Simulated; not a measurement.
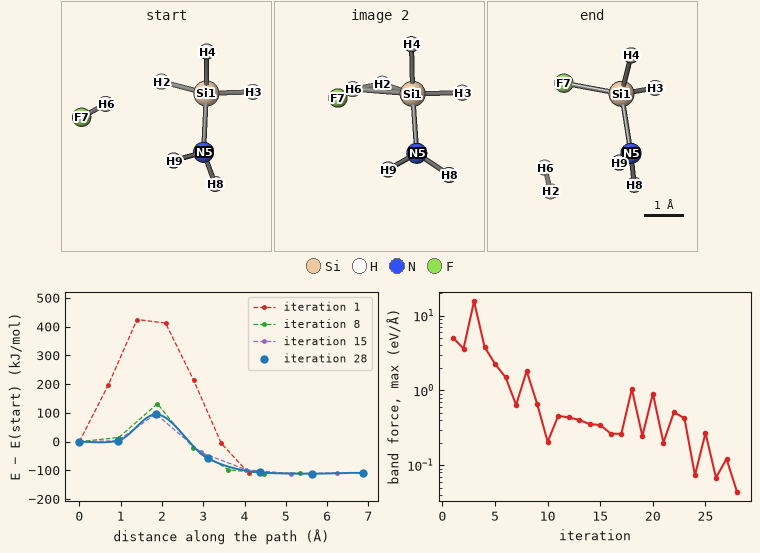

A nudged-elastic-band calculation for SiNH6F. Images are numbered from 0 (start) to 6 (end). The plot follows the band through its iterations. A ball-and-stick model, seen at a tilt.

Theory: RKS PBE0-D4/def2-SVP.

The input:
```yaml
crystal:
  periodic: [false, false, false]
  atoms:
    - {symbol: Si, position_ang: [-0.513643, -0.782037, -0.041120]}
    - {symbol: H, position_ang: [0.874868, -1.096803, 0.467513]}
    - {symbol: H, position_ang: [-0.852854, -1.869168, -0.990163]}
    - {symbol: H, position_ang: [-1.388308, -0.806810, 1.155361]}
    - {symbol: N, position_ang: [-0.655690, 0.715701, -0.853692]}
    - {symbol: H, position_ang: [1.611034, 0.311421, 1.072215]}
    - {symbol: F, position_ang: [1.750745, 1.179095, 1.376349]}
    - {symbol: H, position_ang: [-0.391011, 0.779939, -1.823289]}
    - {symbol: H, position_ang: [-0.435041, 1.568761, -0.363173]}
basis:
  gaussian: {orbitals: def2-SVP}
hamiltonian: {xc: pbe0, dispersion: d4}
neb:
  images: 5
  climbing: true
  max_iterations: 40
  initial_path: idpp
  final_atoms:
    - {symbol: Si, position_ang: [-1.007129, -0.037286, 0.435846]}
    - {symbol: H, position_ang: [2.752537, -1.215938, -0.119802]}
    - {symbol: H, position_ang: [-1.261070, -1.435406, 0.025741]}
    - {symbol: H, position_ang: [-2.197182, 0.661096, 0.968991]}
    - {symbol: N, position_ang: [-0.440629, 0.824918, -0.909236]}
    - {symbol: H, position_ang: [2.317618, -0.933501, 0.417746]}
    - {symbol: F, position_ang: [0.033166, -0.124634, 1.656616]}
    - {symbol: H, position_ang: [0.228687, 0.429859, -1.548723]}
    - {symbol: H, position_ang: [-0.425897, 1.830993, -0.927178]}
```

Run as
```bash
dft run in.yaml --threads 2 --pin off --events-out ev --progress --plain --max-ram 4352MiB
```

Q: Did the band converge, and can the barrier be trusted?

A: The run is converged, with reservations. The band converged in 28 iterations. The largest component of the band force went from 5.1 to 0.044 eV/Å. The climbing image converged on the top of the path. Its curvatures weren't checked. The largest force component is 0.29 eV/Å at the start and 0.91 eV/Å at the end; an end with forces this large is no minimum, and the barrier measured from it can be far off. The first iteration put the highest image at 425.0 kJ/mol. The energy climbs by 94.8 kJ/mol to image 2 and then falls by 203.7 kJ/mol, so the end point sits at −108.9 kJ/mol. Image 5 lies below both ends, at −111.6 kJ/mol, so an end isn't at the bottom of its valley.

Cost: 3.4 min on 2 threads of Arm Neoverse V1, with other jobs on the host.
